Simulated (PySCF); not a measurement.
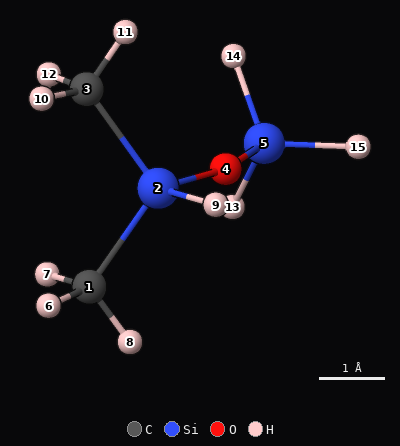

The structure (ball-and-stick view, seen at a tilt; atoms are numbered from 1 in the order of the input). Bond lengths as drawn: C–H 1.09 Å, C–Si 1.90 Å, H–Si 1.46 to 1.47 Å and O–Si 1.62 to 1.63 Å.

C$_{2}$H$_{10}$OSi$_{2}$: excited-state calculation

The run: excited-state calculation of C$_{2}$H$_{10}$OSi$_{2}$, SMILES C[SiH](C)O[SiH3]. Method and program: TDDFT revPBE/6-31++G**, vertical, gas phase, core orbitals frozen in the response (PySCF 2.14.0).

The geometry comes from this level: GFN2-xTB. It belongs to a series of runs on one base structure; here: revPBE/6-31++G**; 25 states.

Log
```
coarse grid: 12712 points
cycle   1  E = -736.1961052468  dE =  2.329e-01  |g| = 9.742e-01  |ddm| = 3.809e+00
cycle   2  E = -735.4449626541  dE =  7.511e-01  |g| = 2.080e+00  |ddm| = 1.516e+01
cycle   3  E = -736.3781650669  dE = -9.332e-01  |g| = 3.145e-01  |ddm| = 1.376e+01
cycle   4  E = -736.4000393468  dE = -2.187e-02  |g| = 1.006e-01  |ddm| = 6.892e-01
cycle   5  E = -736.4025014818  dE = -2.462e-03  |g| = 2.024e-02  |ddm| = 2.187e-01
cycle   6  E = -736.4026380601  dE = -1.366e-04  |g| = 4.244e-03  |ddm| = 7.433e-02
cycle   7  E = -736.4026431160  dE = -5.056e-06  |g| = 6.578e-04  |ddm| = 1.229e-02
final grid: 111200 points
cycle   8  E = -736.3205491432  dE = -3.277e-06  |g| = 1.508e-02  |ddm| = 9.412e-02
cycle   9  E = -736.3204163687  dE =  1.328e-04  |g| = 2.884e-02  |ddm| = 6.765e-02
cycle  10  E = -736.3205990878  dE = -1.827e-04  |g| = 3.421e-03  |ddm| = 5.669e-02
cycle  11  E = -736.3206016496  dE = -2.562e-06  |g| = 2.331e-04  |ddm| = 8.771e-03
cycle  12  E = -736.3206016679  dE = -1.834e-08  |g| = 5.090e-05  |ddm| = 1.454e-03
cycle  13  E = -736.3206016687  dE = -8.235e-10  |g| = 8.690e-06  |ddm| = 2.100e-04
```

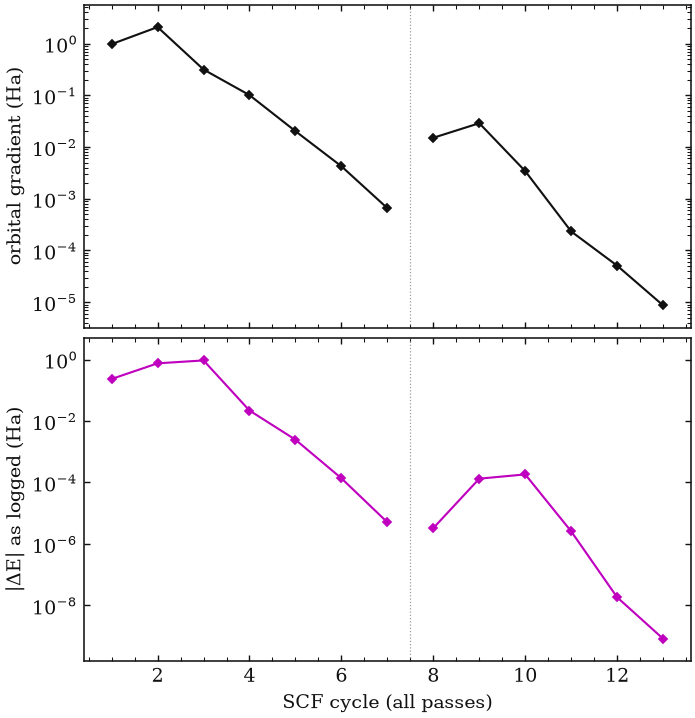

Convergence of the self-consistent field: orbital gradient and size of the energy change against the SCF cycle. The dotted line marks the change from a coarse to the final integration grid. The first 7 cycles use a coarse grid, the final grid takes over at cycle 8, and the field converges after 13 cycles in all.

```
converged SCF energy = -736.3206016687

Static polarisability (au): isotropic 78.044, principal 72.349 80.231 81.552

Singlet excitations
state   eV       nm        f      main configurations
  1   5.9802    207.3   0.00807   H->L 1.00
  2   6.0725    204.2   0.00113   H-1->L 1.00
  3   6.3288    195.9   0.00106   H->L+1 1.00
  4   6.4181    193.2   0.01029   H-1->L+1 1.00
  5   6.6378    186.8   0.02273   H->L+2 0.98
  6   6.6639    186.1   0.02358   H->L+3 0.98
  7   6.7045    184.9   0.01810   H-1->L+2 0.99
  8   6.7580    183.5   0.04279   H-1->L+3 0.98
  9   6.9207    179.1   0.00011   H->L+4 1.00
 10   7.0171    176.7   0.03863   H-1->L+4 0.99
 11   7.1495    173.4   0.02696   H-2->L 0.99
 12   7.3019    169.8   0.00761   H->L+5 0.97
 13   7.3437    168.8   0.01224   H-3->L 0.94
 14   7.3705    168.2   0.01636   H->L+6 0.90
 15   7.4132    167.2   0.03012   H-1->L+5 0.84, H-1->L+6 0.10
 16   7.4301    166.9   0.00988   H-1->L+6 0.87, H-1->L+5 0.10
 17   7.4968    165.4   0.02879   H-2->L+1 0.99
 18   7.5286    164.7   0.01150   H->L+7 0.99
 19   7.6122    162.9   0.00043   H-1->L+7 0.97
 20   7.6147    162.8   0.00672   H->L+8 0.97
 21   7.6484    162.1   0.00155   H->L+9 0.91
 22   7.6779    161.5   0.02579   H-3->L+1 0.73, H-1->L+8 0.17
 23   7.7194    160.6   0.01589   H-1->L+9 0.84, H-1->L+8 0.12
 24   7.7279    160.4   0.01910   H-1->L+8 0.68, H-1->L+9 0.15, H-3->L+1 0.13
 25   7.8001    159.0   0.01262   H-2->L+2 0.95

Triplet excitations (Tamm-Dancoff, eV): 5.8826 5.9551 6.2302 6.3056 6.5528
```

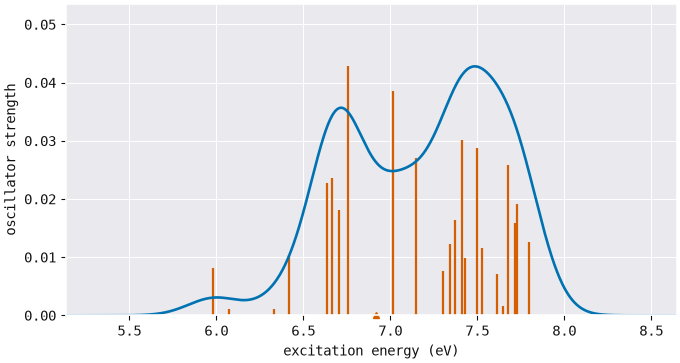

Computed excitations as sticks (degenerate states added up, dark ones marked on the axis), with a Gaussian envelope of 0.35 eV full width at half maximum, scaled to the tallest. Of the 25 states the lowest lies at 5.98 eV (f = 0.008); the strongest line is at 6.76 eV, or 183 nm (f = 0.043).

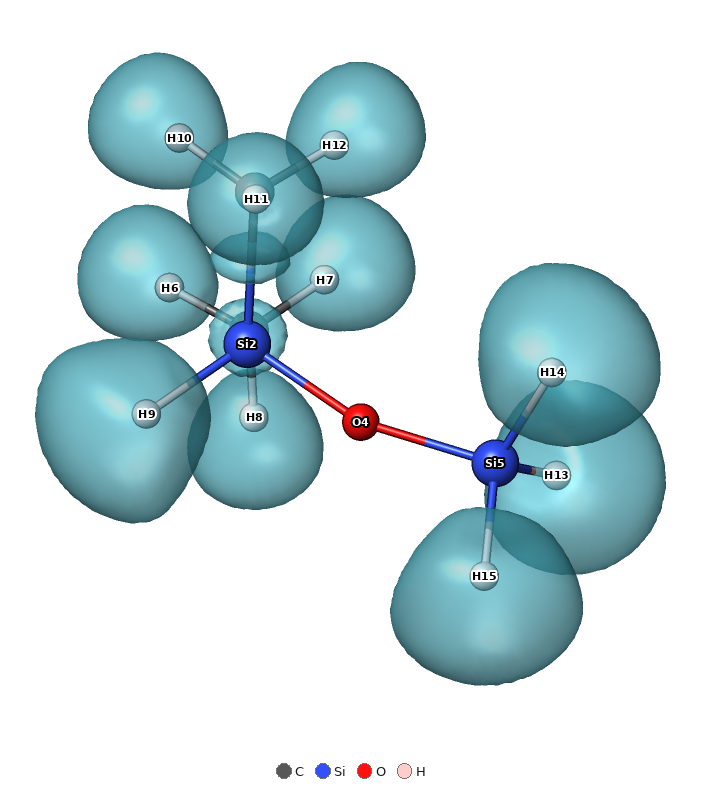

Isosurface of the ELF at 0.9 (cyan), seen at an oblique angle. Only the valence region is drawn (cores and ρ < 0.01 e/Å³ removed).

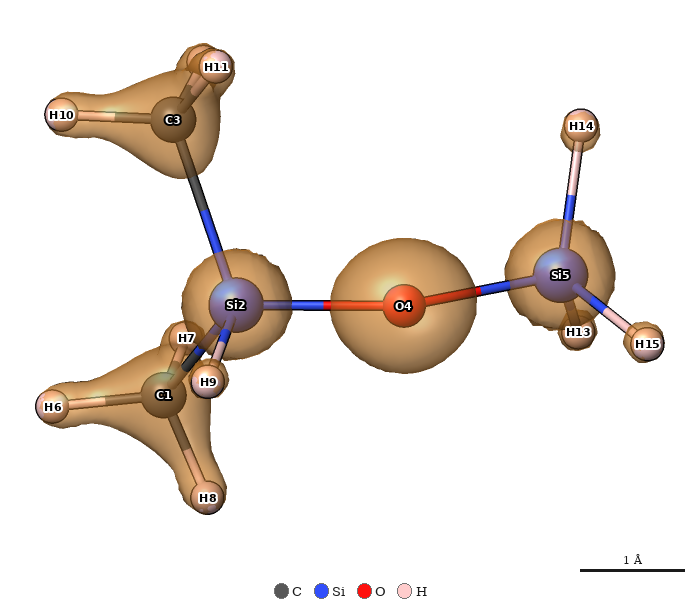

Isosurface of the total electron density at 1.5 e/Å³ (orange), seen at a tilt. At this value the surface falls into nine separate pieces. It is pinched off along the Si–O (1.62 Å), C–Si (1.90 Å) and Si–H (1.46 Å) contacts. On the grid the lowest density along these lines, outside the cores, is 0.97 e/Å³ (Si–O, 1.62 Å), 0.77 e/Å³ (C–Si, 1.90 Å), 1.8 e/Å³ (C–H, 1.09 Å) and 0.82 e/Å³ (Si–H, 1.46 Å).

This output came from the following input.

Input
```
{"job": {"kind": "uv", "xc": "revPBE", "basis": "6-31++G**", "nstates": 25, "ntriplets": 5, "tda": false}, "charge": 0, "multiplicity": 1}
C     -1.693805    -1.038912    -0.433436
Si    -0.611419     0.119873     0.611983
C     -0.673072     1.890370    -0.072677
O      0.928109    -0.411595     0.581254
Si     2.406448    -0.805798     0.060374
H     -2.744333    -0.778681    -0.348406
H     -1.428523    -0.996719    -1.486807
H     -1.583985    -2.070414    -0.111963
H     -0.954105     0.059065     2.036550
H     -1.681755     2.290849    -0.048841
H     -0.040496     2.557179     0.505952
H     -0.327693     1.927410    -1.102756
H      2.269413    -1.878569    -0.925551
H      3.007412     0.383720    -0.543942
H      3.123392    -1.239787     1.256355
```

The first line tells a small driver script what to run in PySCF; the rest is the geometry in Å.

Launched with:
```bash
OMP_NUM_THREADS=1 python <driver script> task.json out
```

Key numbers

```csv
quantity,value
outcome,converged
total energy,−736.320602 hartree
HOMO,−6.71 eV
LUMO,−0.75 eV
dipole moment,0.89 D
mean polarisability,78.04 a.u.
lowest singlet excitation,5.98 eV
hardware,"1 CPU thread, shared host"
wall time,32 s
peak memory,0.5 GiB
```

Settings chosen away from the usual ones: revPBE/6-31++G**; 25 states.

Hardware: one thread of Arm Neoverse V2. The machine was shared with other jobs.
